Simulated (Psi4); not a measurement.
**Geometry relaxation of BH3 (part 1 of 3)**

BH3, computed with M06-L/6-311+G**, RKS (Psi4 1.11).

The run did not end well. The geometry comes from this level: PBE0-D4/def2-TZVP.

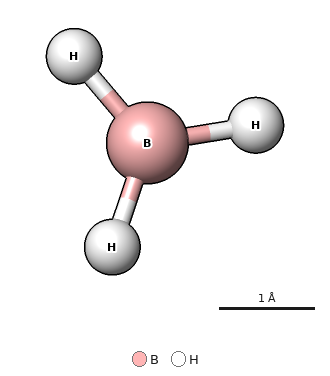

*The starting structure (ball-and-stick view, seen at a tilt).*

**Input (job.py)**
```python
import psi4

psi4.set_memory(1600000000)
psi4.set_num_threads(1)
psi4.core.set_output_file('output.dat', False)

geom = psi4.geometry("""
0 1
B      0.013900    -0.015100    -0.005100
H      0.982200     0.381700     0.568800
H     -0.276200    -1.171800     0.043000
H     -0.664400     0.744900    -0.626900
symmetry c1
""")

psi4.set_options({
    'reference': 'rks',
    'puream': True,
    'scf_type': 'pk',
    'dft_radial_points': 50,
    'dft_spherical_points': 194,
    'g_convergence': 'gau_tight',
    'geom_maxiter': 50,
})

result = psi4.optimize("m06-l/6-311+G**")
print(f'total energy {result:.8f} hartree = {result * 27.211386:.5f} eV')
print(geom.to_string(dtype='xyz', units='Angstrom'))
```

Run on 1 thread of Intel Xeon (Sapphire Rapids), 64 GiB of memory available, shared host.

Launched with:
```bash
python job.py
```

**Log**
```
gradient() will perform analytic gradient computation.

   => Loading Basis Set <=

    Name: 6-311+G**
    Role: ORBITAL
    Keyword: BASIS

         ---------------------------------------------------------
                                   SCF
                              RKS Reference
                        1 Threads,   1525 MiB Core
         ---------------------------------------------------------

  ==> Geometry <==

    Molecular point group: c1
    Full point group: C1

    Geometry (in Angstrom), charge = 0, multiplicity = 1:

       Center              X                  Y                   Z               Mass
    ------------   -----------------  -----------------  -----------------  -----------------
         B            0.000007181934    -0.000007181934    -0.000014363868    11.009305360000
         H            0.968307181934     0.396792818066     0.573885636132     1.007825032230
         H           -0.290092818066    -1.156707181934     0.048085636132     1.007825032230
         H           -0.678292818066     0.759992818066    -0.621814363868     1.007825032230

  Running in c1 symmetry.

  Rotational constants: A =      7.82926  B =      7.82820  C =      3.91436 [cm^-1]
  Rotational constants: A = 234715.19328  B = 234683.61580  C = 117349.70254 [MHz]
  Nuclear repulsion =    7.418838234776623

  Charge       = 0
  Multiplicity = 1
  Electrons    = 8
  Nalpha       = 4
  Nbeta        = 4

  ==> Algorithm <==

  SCF Algorithm Type is PK.
  DIIS enabled.
  MOM disabled.
  Fractional occupation disabled.
  Guess Type is SAD.
  Energy threshold   = 1.00e-08
  Density threshold  = 1.00e-08
  Integral threshold = 1.00e-12

  ==> Primary Basis <==

  Basis Set: 6-311+G**
    Blend: 6-311+G**
    Number of shells: 22
    Number of basis functions: 40
    Number of Cartesian functions: 41
    Spherical Harmonics?: true
    Max angular momentum: 2

  ==> DFT Potential <==

   => LibXC <=

    Version 7.1.2

   => Composite Functional: M06-L <=

    M06-L Meta-GGA XC Functional

    Deriv               =              1
    GGA                 =           TRUE
    Meta                =           TRUE

    Exchange Hybrid     =          FALSE
    MP2 Hybrid          =          FALSE

   => Exchange Functionals <=

    1.0000   XC_MGGA_X_M06_L

   => Correlation Functionals <=

    1.0000   XC_MGGA_C_M06_L

   => LibXC Density Thresholds  <==

    XC_MGGA_C_M06_L:  1.00E-12
    XC_MGGA_X_M06_L:  1.00E-15

   => Molecular Quadrature <=

    Radial Scheme          =       TREUTLER
    Pruning Scheme         =           NONE
    Nuclear Scheme         =       TREUTLER

    Blocking Scheme        =         OCTREE
    BS radius alpha        =              1
    Pruning alpha          =              1
    Radial Points          =             50
    Spherical Points       =            194
    Total Points           =          38484
    Total Blocks           =            349
    Max Points             =            255
    Max Functions          =             40
    Weights Tolerance      =       1.00E-15

  ==> Integral Setup <==

  Using in-core PK algorithm.
   Calculation information:
      Number of atoms:                   4
      Number of AO shells:              22
      Number of primitives:             37
      Number of atomic orbitals:        41
      Number of basis functions:        40

      Integral cutoff                 1.00e-12
      Number of threads:                 1

  Performing in-core PK
  Using 673220 doubles for integral storage.
  We computed 32131 shell quartets total.
  Whereas there are 32131 unique shell quartets.

  ==> DiskJK: Disk-Based J/K Matrices <==

    J tasked:                  Yes
    K tasked:                   No
    wK tasked:                  No
    Memory [MiB]:             1030
    Schwarz Cutoff:          1E-12

  Cached 100.0% of DFT collocation blocks in 0.111 [GiB].

  Minimum eigenvalue in the overlap matrix is 1.3071857035E-02.
  Reciprocal condition number of the overlap matrix is 2.3920698547E-03.
    Using symmetric orthogonalization.

  ==> Pre-Iterations <==

  SCF Guess: Superposition of Atomic Densities via on-the-fly atomic UHF (no occupation information).

   -------------------------
    Irrep   Nso     Nmo
   -------------------------
     A         40      40
   -------------------------
    Total      40      40
   -------------------------

  ==> Iterations <==

                        Total Energy        Delta E     RMS |[F,P]|

   @RKS iter SAD:   -26.06563908640894   -2.60656e+01   0.00000e+00
   @RKS iter   1:   -26.54354468796088   -4.77906e-01   7.50201e-03 ADIIS/DIIS
   @RKS iter   2:   -26.56137798795881   -1.78333e-02   7.06621e-03 ADIIS/DIIS
   @RKS iter   3:   -26.61127402623092   -4.98960e-02   4.26314e-04 ADIIS/DIIS
   @RKS iter   4:   -26.61138120001409   -1.07174e-04   3.94857e-05 DIIS
   @RKS iter   5:   -26.61138267593247   -1.47592e-06   9.01072e-06 DIIS
   @RKS iter   6:   -26.61138274129985   -6.53674e-08   1.74122e-06 DIIS
   @RKS iter   7:   -26.61138274383958   -2.53973e-09   6.24545e-07 DIIS
   @RKS iter   8:   -26.61138274421652   -3.76946e-10   3.08102e-08 DIIS
   @RKS iter   9:   -26.61138274421742   -8.91731e-13   3.03521e-09 DIIS
  Energy and wave function converged.

  ==> Post-Iterations <==

   Electrons on quadrature grid:
      Ntotal   =    8.0000077666 ; deviation = 7.767e-06

    Orbital Energies [Eh]
    ---------------------

    Doubly Occupied:

       1A     -6.667875     2A     -0.479509     3A     -0.323914
       4A     -0.323576

    Virtual:

       5A     -0.083124     6A      0.025459     7A      0.047257
       8A      0.047489     9A      0.059019    10A      0.128000
      11A      0.128140    12A      0.138195    13A      0.334852
      14A      0.335177    15A      0.391960    16A      0.421698
      17A      0.491271    18A      0.491694    19A      0.541029
      20A      0.734626    21A      0.735198    22A      1.049319
      23A      1.073313    24A      1.075626    25A      1.335412
      26A      1.563650    27A      1.760652    28A      1.761445
      29A      1.799681    30A      1.799781    31A      1.885893
      32A      2.017011    33A      2.017530    34A      2.179407
      35A      2.549616    36A      2.551418    37A      2.738785
      38A      2.742312    39A      2.820793    40A     14.510453

    Final Occupation by Irrep:
              A
    DOCC [     4 ]
    NA   [     4 ]
    NB   [     4 ]

  @RKS Final Energy:   -26.61138274421742

   => Energetics <=

    Nuclear Repulsion Energy =              7.4188382347766231
    One-Electron Energy =                 -49.0578489676082938
    Two-Electron Energy =                  20.1760743539255358
    DFT Exchange-Correlation Energy =      -5.1484463653112789
    Empirical Dispersion Energy =           0.0000000000000000
    VV10 Nonlocal Energy =                  0.0000000000000000
    Total Energy =                        -26.6113827442174156

Computation Completed

Properties will be evaluated at   0.000000,   0.000000,   0.000000 [a0]

Properties computed using the SCF density matrix

 Multipole Moments:

 ------------------------------------------------------------------------------------
     Multipole            Electronic (a.u.)      Nuclear  (a.u.)        Total (a.u.)
 ------------------------------------------------------------------------------------

 L = 1.  Multiply by 2.5417464519 to convert [e a0] to [Debye]
 Dipole X            :          0.0006803           -0.0000804            0.0005999
 Dipole Y            :         -0.0009816            0.0000804           -0.0009012
 Dipole Z            :          0.0003425            0.0001608            0.0005033
 Magnitude           :                                                    0.0011939

 ------------------------------------------------------------------------------------

	total time  =          1 seconds =       0.02 minutes

         ------------------------------------------------------------
                                   SCF GRAD
         ------------------------------------------------------------

  ==> Geometry <==

    Molecular point group: c1
    Full point group: C1

    Geometry (in Angstrom), charge = 0, multiplicity = 1:

       Center              X                  Y                   Z               Mass
    ------------   -----------------  -----------------  -----------------  -----------------
         B            0.000007181934    -0.000007181934    -0.000014363868    11.009305360000
         H            0.968307181934     0.396792818066     0.573885636132     1.007825032230
         H           -0.290092818066    -1.156707181934     0.048085636132     1.007825032230
         H           -0.678292818066     0.759992818066    -0.621814363868     1.007825032230

  Nuclear repulsion =    7.418838234776623

  ==> Basis Set <==

  Basis Set: 6-311+G**
    Blend: 6-311+G**
    Number of shells: 22
    Number of basis functions: 40
    Number of Cartesian functions: 41
    Spherical Harmonics?: true
    Max angular momentum: 2

  ==> DirectJKGrad: Integral-Direct SCF Gradients <==

    Gradient:                    1
    J tasked:                  Yes
    K tasked:                   No
    wK tasked:                  No
    Integrals threads:           1
    Schwarz Cutoff:          1E-12

   => Molecular Quadrature <=

    Radial Scheme          =       TREUTLER
    Pruning Scheme         =           NONE
    Nuclear Scheme         =       TREUTLER

    Blocking Scheme        =         OCTREE
    BS radius alpha        =              1
    Pruning alpha          =              1
    Radial Points          =             50
    Spherical Points       =            194
    Total Points           =          38484
    Total Blocks           =            349
    Max Points             =            255
    Max Functions          =             40
    Weights Tolerance      =       1.00E-15

  -Total Gradient:
     Atom            X                  Y                   Z
    ------   -----------------  -----------------  -----------------
       1        0.000003644310    -0.000929428438     0.000178910699
       2        0.004445568463     0.001216615772     0.002770817770
       3       -0.001447991448    -0.005376919077     0.000162815641
       4       -0.003093581056     0.003212388831    -0.002774146922

	total time  =          1 seconds =       0.02 minutes

    			-----------------------------------------

    			 OPTKING 3.0: for geometry optimizations

    			        with contributions from

    			-----------------------------------------

	                            ===> Fragment 1 <==

	 Z (Atomic Numbers)          Masses                          Geom
	       5.000000            11.009305          0.00001357 -0.00001357 -0.00002714
	       1.000000             1.007825          1.82983538  0.74982975  1.08448668
	       1.000000             1.007825         -0.54819598 -2.18585978  0.09086868
	       1.000000             1.007825         -1.28178766  1.43617828 -1.17505885

	 - Coordinate -           - BOHR/RAD -       - ANG/DEG -
	 R(1,2)           =         2.255368           1.193489
	 R(1,3)           =         2.255376           1.193493
	 R(1,4)           =         2.255296           1.193451
	 B(2,1,3)         =         2.094449         120.003116
	 B(2,1,4)         =         2.094310         119.995137
	 B(3,1,4)         =         2.094426         120.001746
	 O(2,1,3,4)       =        -0.000197          -0.011309
	 O(3,1,2,4)       =         0.000197           0.011308
	 O(4,1,2,3)       =        -0.000197          -0.011309

	        --- Internal Coordinate Step in ANG or DEG, aJ/ANG or AJ/DEG ---
	-------------------------------------------------------------------------------
	           Coordinate      Previous         Force          Change          New
	           ----------      --------        ------          ------        ------
	               R(1,2)       1.19349       -0.04513       -0.01151       1.18198
	               R(1,3)       1.19349       -0.04207       -0.01073       1.18276
	               R(1,4)       1.19345       -0.04596       -0.01172       1.18173
	             B(2,1,3)     120.00312       -0.00000       -0.02171     119.98140
	             B(2,1,4)     119.99514        0.00000        0.00617     120.00131
	             B(3,1,4)     120.00175        0.00000        0.01527     120.01702
	           O(2,1,3,4)      -0.01131        0.00000        0.17415       0.16284
	           O(3,1,2,4)       0.01131       -0.00000       -0.17413      -0.16282
	           O(4,1,2,3)      -0.01131        0.00000        0.17409       0.16279
	-------------------------------------------------------------------------------

	                                 ==> Convergence Check <==

	Measures of convergence in internal coordinates in au.

	Criteria marked as inactive (o), active & met (*), and active & unmet ( ).

	----------------------------------------------------------------------------------------------~
	   Step    Total Energy     Delta E     Max Force     RMS Force      Max Disp      RMS Disp   ~
	----------------------------------------------------------------------------------------------~
	  Convergence Criteria              o    1.50e-05 *    1.00e-05 *    6.00e-05 *    4.00e-05 *~
	----------------------------------------------------------------------------------------------~
	     1     -26.61138274   -2.66e+01 o    5.58e-03      3.11e-03      2.22e-02      1.25e-02    ~
	----------------------------------------------------------------------------------------------

Next Geometry in Ang
	Fragment 1 (Ang)

	    B  -0.0005420850   0.0004151047   0.0006260559
	    H   0.9591170906   0.3930031826   0.5680770128
	    H  -0.2871682870  -1.1461368200   0.0474650775
	    H  -0.6714779908   0.7527898050  -0.6160256017

    Structure for next step:
    Molecular point group: c1
    Full point group: C1

    Geometry (in Angstrom), charge = 0, multiplicity = 1:

    B           -0.000150610035     0.000114131453     0.000169614244
    H            0.959508565611     0.392702209394     0.567620571064
    H           -0.286776811955    -1.146437793271     0.047008635820
    H           -0.671086515828     0.752488831741    -0.616482043379

gradient() will perform analytic gradient computation.

  ==> Geometry <==

    Molecular point group: c1
    Full point group: C1

    Geometry (in Angstrom), charge = 0, multiplicity = 1:

       Center              X                  Y                   Z               Mass
    ------------   -----------------  -----------------  -----------------  -----------------
         B           -0.000150610035     0.000114131453     0.000169614244    11.009305360000
         H            0.959508565611     0.392702209394     0.567620571064     1.007825032230
         H           -0.286776811955    -1.146437793271     0.047008635820     1.007825032230
         H           -0.671086515828     0.752488831741    -0.616482043379     1.007825032230

  Running in c1 symmetry.

  Rotational constants: A =      7.98344  B =      7.97535  C =      3.98970 [cm^-1]
  Rotational constants: A = 239337.40419  B = 239095.00447  C = 119608.23985 [MHz]
  Nuclear repulsion =    7.489888660490170

  Charge       = 0
  Multiplicity = 1
  Electrons    = 8
  Nalpha       = 4
  Nbeta        = 4

  ==> Algorithm <==

  SCF Algorithm Type is PK.
  DIIS enabled.
  MOM disabled.
  Fractional occupation disabled.
  Guess Type is READ.
  Energy threshold   = 1.00e-08
  Density threshold  = 1.00e-08
  Integral threshold = 1.00e-12

   => Molecular Quadrature <=

    Radial Scheme          =       TREUTLER
    Pruning Scheme         =           NONE
    Nuclear Scheme         =       TREUTLER

    Blocking Scheme        =         OCTREE
    BS radius alpha        =              1
    Pruning alpha          =              1
    Radial Points          =             50
[... cut ...]
    Schwarz Cutoff:          1E-12

  Cached 100.0% of DFT collocation blocks in 0.111 [GiB].

  Minimum eigenvalue in the overlap matrix is 1.2503173125E-02.
  Reciprocal condition number of the overlap matrix is 2.2749325708E-03.
    Using symmetric orthogonalization.

  ==> Iterations <==

                        Total Energy        Delta E     RMS |[F,P]|

   @RKS iter   0:   -26.61153196441036   -2.66115e+01   6.50737e-05
   @RKS iter   1:   -26.61159300532361   -6.10409e-05   2.19395e-05 DIIS
   @RKS iter   2:   -26.61159313466616   -1.29343e-07   1.81395e-05 DIIS
   @RKS iter   3:   -26.61159343270132   -2.98035e-07   1.31391e-06 DIIS
   @RKS iter   4:   -26.61159343433592   -1.63460e-09   4.07254e-07 DIIS
   @RKS iter   5:   -26.61159343449860   -1.62679e-10   5.13213e-08 DIIS
   @RKS iter   6:   -26.61159343450118   -2.57927e-12   7.30074e-09 DIIS
  Energy and wave function converged.

  ==> Post-Iterations <==

   Electrons on quadrature grid:
      Ntotal   =    8.0000143034 ; deviation = 1.430e-05

    Final Occupation by Irrep:
              A
    DOCC [     4 ]
    NA   [     4 ]
    NB   [     4 ]

  @RKS Final Energy:   -26.61159343450118

   => Energetics <=
```

Cost: the Psi4 run behind this (4 atoms in its input) lasted 62 s of wall time on one thread of Intel Xeon Platinum 8488C (Sapphire Rapids). The machine was shared with other jobs.
